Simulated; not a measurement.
# Scatterers in a Pt-La chain started as a zigzag, part 2 of 5

Aim: how strongly do single defects scatter electrons in this chain?

DFT PBE, plane waves, PAW; relaxation of a chain's period (the session's first sound run).

So far: The structure; Relaxing the period.

## 2. Relaxing the period (continued)

Site moment by atom:

```csv
atom,site moment (μB)
Pt1,0.022
La2,0.111
```

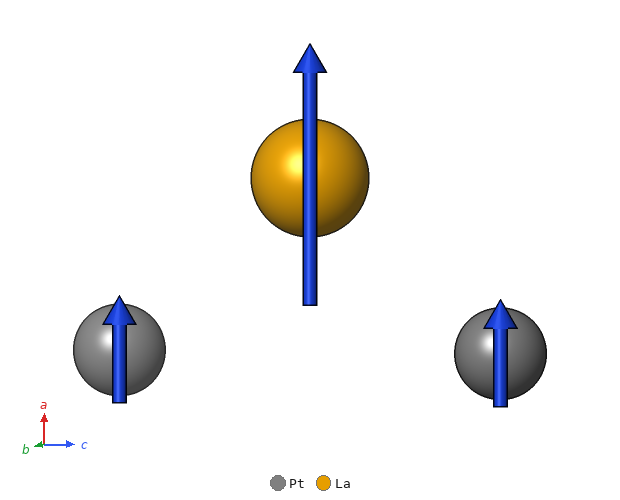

Site moment as arrows, the longest 0.111 μB. Up and down stand for the sign. Arrows give size and sign along the axis of quantisation, drawn up and down the page. Each arrow also spans its atom, so small moments look longer than they are. Some periodic images of atoms are drawn too.

The cell's length comes to 3.921 Å with an absolute moment of 0.89 μB a cell. That is -33 % against the start, more than a small adjustment.

## 3. The perfect wire

This step: DFT PBE, plane waves, PAW; channels and complex bands of a perfect chain.

At the relaxed period the Bloch states of the perfect chain are found at each energy: those that move forward count the open channels, and those that decay describe how a disturbance dies away inside the wire itself. An energy step of 0.035 eV is under the 0.039 eV that the program asks for its thermal average at 300 K.

input.yaml reads:

```yaml
crystal:
  lattice:
    - [9.0, 0.0, 0.0]
    - [0.0, 7.5, 0.0]
    - [0.0, 0.0, 3.9205828724]
  atoms:
    - { symbol: Pt, position: [0.402327067, 0.5, 0.0] }
    - { symbol: La, position: [0.597672933, 0.5, 0.5], spin: 0.11 }
magnetization:
  spin_polarized: true
kpoints:
  mp_grid: { grid: [1, 1, 21] }
scf:
  occupations: { method: fermi_dirac, width: 0.05 }
hamiltonian:
  xc: pbe
output:
  transmission:
    e_range: [-2, 2]
    de: 0.035
    kmesh: [1, 1]
    reduced_basis: true
    leads: [[0, 0]]
```

The run is started by

```
dft run input.yaml --threads 4 --pin off --max-ram 8192MiB --backend cpu --events-out ev --progress --plain --runs-dir out
```

Numbers of over 12 decimals in the logs are rounded to 6 here.

The program printed:

```text
Warning: where an SCF of this run starts from atoms to list the orders of its open shells, La (site 1, from 0) starts with 0.13 μB on its 4f shell, in the place of the 0.11 μB that the deck gives it: an open f shell starts with all that it can hold by Hund's first rule. To start from spheres of the given moment, type scf.initial_density.shell_occupations: []
[...]
Crystal: 2 atoms, lattice volume = 264.639 Å³
Basis set: ecut = 420 eV, 5179 PW (Γ)
Bands: 19, of which v1, the nominal top of the filled ones, is band 15 counted from 1 (14 counted from 0)
Symmetry: 4 space group operations
[...]
k-points: 11 of 21
[...]
Starting moments: Σ|m| = 0.11 μB on 1 of 2 sites
[...]
SCF iter   1: F=—  HF=-18773.193925 eV  |F-HF|=—  |Δ(HF+E_count)|=         —  Δρ=1.59e-2 (↑1.53e-2 ↓1.59e-2)  dr2=7.23e0  dr2_m=4.08e-3  M=0.125 μB ∫|m|=0.128 μB  β_m=0.30  ethr=3.10e-3  ⟨swp⟩=5.6  Hψ=1885  notcnv=0
[...]
SCF iter  16: F=-18771.788676 eV  HF=-18771.788676 eV  |F-HF|=1.02e-9  |Δ(HF+E_count)|=   2.33e-9  Δρ=3.54e-7 (↑2.46e-7 ↓3.54e-7)  dr2=1.77e-9  dr2_m=3.75e-11  M=0.842 μB ∫|m|=0.859 μB  ethr=8.46e-11  ⟨swp⟩=3.8  Hψ=1838  notcnv=0
SCF 1 converged in 16 iterations: F = -18771.788676 eV  dr2 = 1.77e-9
[...]
transmission: 10 of 60 steps passed
transmission: 15 of 60 steps passed
[...]
transmission: 60 of 60 steps passed
SCF converged after 16 iterations
Magnetization: 0.8417 μB (14.9209 up, 14.0791 down)
Absolute magnetization: 0.8622 μB (∫|ρ↑−ρ↓|, with the PAW one-centre terms)
[...]
Per-site moments (μB) at R_I (Å): [(0.022161, 1.086192), (0.108041, 1.086192)]
Free energy (F): -18771.788676 eV
[...]
Internal energy: -18771.771591 eV  (E = F + TS)
E sigma→0 (E₀):  -18771.780134 eV
Entropy (-TS):   -0.017085 eV (-8.543 meV/atom)
Fermi energy:    0.737411 eV
[...]
--- Band table (eV; the first three rows and the last of 22) ---
  k-point 0 ↑: bands = [... 11 lower, -2.4660, -2.4596, -2.2310, 0.2870, 0.9559, 0.9985, 1.4735, 1.5805]
  k-point 1 ↑: bands = [... 11 lower, -2.4962, -2.4457, -2.2246, 0.3049, 0.9769, 1.0219, 1.4699, 1.5702]
  k-point 2 ↑: bands = [... 11 lower, -2.5430, -2.4458, -2.2048, 0.3520, 1.0391, 1.0892, 1.4557, 1.5331]
  k-point 10 ↓: bands = [... 11 lower, -2.6015, -2.2577, -1.5374, 1.0971, 1.1720, 1.7144, 1.7530, 1.7797]
--- Transmission ---
  basis      : 595 plane waves across, 5 finite elements along
  points     : 1, standing for a mesh of 1 x 1
  filling    : by the input's occupations and mesh, since the crystals that have channels conduct as metals do. If one of these is a semiconductor, that mesh has misplaced its level
  energies   : 115 from -2.000000 to 1.990000 eV about the Fermi level, 0.035000 eV apart; the leads are filled to 0.000000 eV, and channels, transmission and decay are at -0.005000 eV
  crystal 0  : Pt1La1, at the sites [0, 0], period 3.9206 Å: whole cells are its period
    offset         : up to 0.0000 Å between an atom of the period and one for which it stands
    filled         : 31.2 meV under the level at which it is neutral
    channels       : 1.000000e0 up, 0.000000e0 down
    conductance    : 7.7372e13 S/m² at 300 K; may be off by some 0.1 % by where its bands' edges are placed, 25.2 % from the distance to neutral
    slowest decay  : 0.0807 /Å at (0.0000, 0.0000)
```

Wall time 66 s (4 threads of Arm Neoverse V2, shared host); peak memory 0.85 GiB; 4 min of CPU time.

Reading the cycles: dr2 is the Hartree energy of the density residual (eV), the measure of convergence; HF is the Harris–Foulkes estimate of the energy, which meets the free energy F at convergence.

Numbers from this step:

```
energy at zero smearing                                         : -18771.7801 eV
total moment                                                    : 0.8417 μB
absolute moment                                                 : 0.8622 μB
channels at the energy nearest the Fermi level, spin up         : 1
channels at the energy nearest the Fermi level, spin down       : 0
conductance of the lead as this run defines it                  : 0.6741 G₀
slowest decay in the lead at the energy nearest the Fermi level : 0.0807 Å⁻¹
band gap                                                        : 0 eV
```

Open channels of the lead against energy, zero at the Fermi level:

```csv
energy (eV),spin up,spin down
-0.600,0,0
-0.390,3,0
-0.215,1,0
-0.005,1,0
0.205,1,3
0.415,3,2
0.590,4,3
0.800,5,1
1.010,2,2
1.185,2,2
1.395,4,1
1.605,3,3
1.815,1,3
```

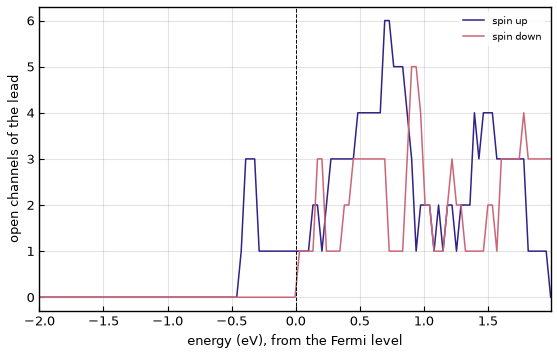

Open channels of the lead, plotted against energy.

Spin up; the slowest values at each energy, most degenerate partners merged, listed up to 1.5 1/Å. The Im kz of the slowest decaying states by energy, zero at the Fermi level:

```csv
energy (eV),decay 1 (Å⁻¹),decay 2 (Å⁻¹),decay 3 (Å⁻¹),decay 4 (Å⁻¹)
-2.0000,0.202,0.490,0.491,0.501
-1.7550,0.217,0.470,0.490,0.532
-1.5100,0.220,0.435,0.483,0.563
-1.2650,0.214,0.394,0.469,0.586
-0.9850,0.195,0.334,0.444,0.607
-0.7400,0.163,0.262,0.414,0.550
-0.4950,0.0959,0.114,0.374,0.471
-0.2500,0.0929,0.321,0.375,0.416
-0.0050,0.173,0.229,0.242,0.253
0.2400,0.0273,0.0715,0.176,0.526
0.4850,0.108,0.431,0.645,0.859
0.7650,0.184,0.629,0.646,0.848
1.0100,0.0827,0.159,0.181,0.227
1.2550,0.0734,0.142,0.301,0.318
1.5000,0.358,0.364,0.555,0.702
1.7450,0.150,0.287,0.387,0.701
```

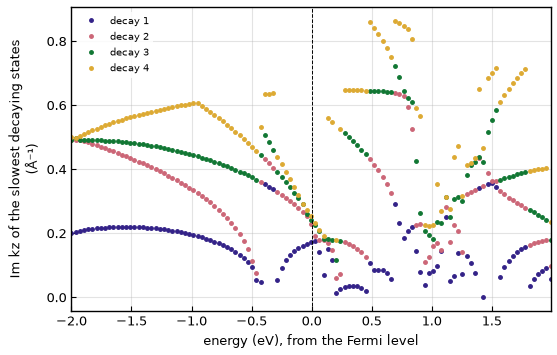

Im kz of the slowest decaying states, plotted against energy.

Spin down; the slowest values at each energy, most degenerate partners merged, listed up to 1.5 1/Å. Im kz of the slowest decaying states against energy, zero at the Fermi level:

```csv
energy (eV),decay 1 (Å⁻¹),decay 2 (Å⁻¹),decay 3 (Å⁻¹),decay 4 (Å⁻¹)
-2.000,0.220,0.480,0.515,0.562
-1.510,0.256,0.502,0.511,0.564
-0.985,0.255,0.423,0.480,0.613
-0.495,0.222,0.322,0.423,0.567
-0.005,0.0807,0.130,0.322,0.380
0.485,0.0430,0.141,0.570,0.662
1.010,0.0428,0.221,0.251,0.550
1.500,0.101,0.315,0.366,0.432
```

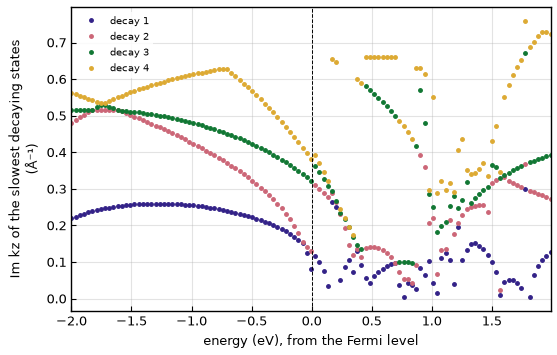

Im kz of the slowest decaying states against energy.

By hand: the program gives 7.7372 × 10^13 S/m² over the cell's cross-section of 67.50 Å² = 6.750 × 10^-19 m², so one cell conducts 5.223 × 10^-5 S. Divided by G0 = 2e²/h = 7.748 × 10^-5 S this is 0.674 G0, a resistance of 19.1 kΩ.

At the computed energy nearest the Fermi level there are 1 spin-up and 0 spin-down channels, and the thermal average gives 0.674 G₀.

(Continued in part 3 of 5.)

[Logs are printed without paths, hosts, clocks, repeated set-up lines and the standing remarks that a program may print on its own settings, such as how far it seeks lower states.]

[Hosts, paths, dates, database ids (printed as entryN), source tags and the programs' standing remarks are cut or masked in the printed files.]
